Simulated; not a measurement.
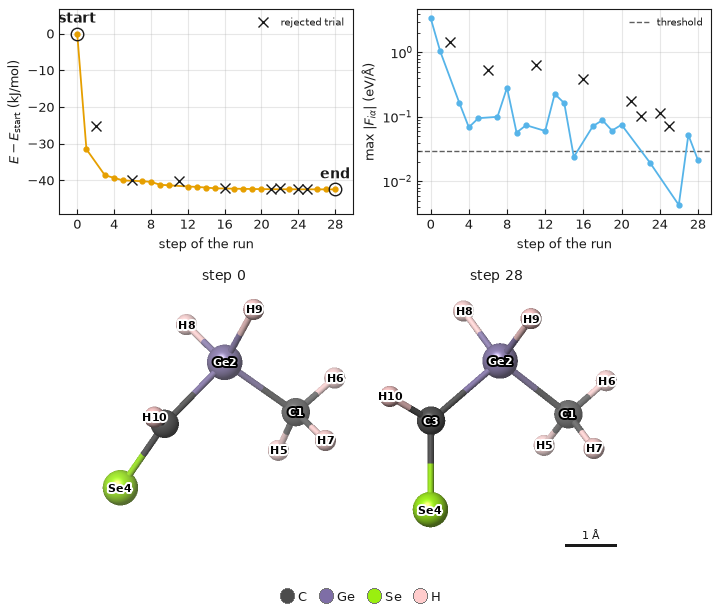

First and last geometry of a relaxation of C₂H₆GeSe (coarse preliminary run), with the history of the run. A ball-and-stick model, seen at a tilt.

The start comes from a force field.

Computed with RKS PBE-D4/def2-SVP.

Input
```yaml
crystal:
  periodic: [false, false, false]
  atoms:
    - {symbol: C, position_ang: [-1.207500, 0.731100, -0.175700]}
    - {symbol: Ge, position_ang: [0.084900, -0.295500, 0.722900]}
    - {symbol: C, position_ang: [1.528200, -0.614000, -0.478900]}
    - {symbol: Se, position_ang: [1.524900, -1.412000, -1.957300]}
    - {symbol: H, position_ang: [-1.615000, 0.223100, -1.100900]}
    - {symbol: H, position_ang: [-2.106700, 0.979200, 0.498300]}
    - {symbol: H, position_ang: [-0.784000, 1.745800, -0.493900]}
    - {symbol: H, position_ang: [-0.495000, -1.627500, 1.149900]}
    - {symbol: H, position_ang: [0.596300, 0.488200, 2.016900]}
    - {symbol: H, position_ang: [2.557000, -0.269500, -0.178300]}
basis:
  gaussian: {orbitals: def2-SVP}
hamiltonian: {xc: pbe, dispersion: d4}
relax: {f_tol: 0.03, max_steps: 200}
```

Run as
```bash
dft run in.yaml --threads 4 --pin off --events-out ev --progress --plain --max-ram 10444MiB
```

**What do the curves and the structures tell?**

It converged. After 20 accepted moves (28 points after the start) the energy has fallen by 42.4 kJ/mol. The largest force component goes from 3.4 to 0.021 eV/Å. The line search rejected the trial steps at points 2, 6, 11, 16, 21, 22, 24, 25 of the run, counted from 0. The forces were under the threshold at step 15 (counted from 0), but the run went on from there. Se4 moves most after the best rigid fit: 1.01 Å. By element the largest moves are Se 1.01 Å, H 0.98 Å, C 0.13 Å, Ge 0.11 Å. Near-neighbour distances that change, for instance: C3–Se4 1.680 → 1.773 Å, C1–Ge2 1.879 → 1.957 Å, Ge2–C3 1.905 → 1.971 Å, Ge2–H8 1.514 → 1.558 Å. Among the angles between lasting bonds that change: Se4–C3–H10 112.5° → 118.2°, Ge2–C3–Se4 129.3° → 124.5°, H6–C1–H7 105.1° → 109.3°. Among other motions, groups turn about Ge2–C3 by about 60°.

The run behind this (10 atoms in its input) needed 40 s on 4 threads of Arm Neoverse V1. The host was shared, and the program was a development build.
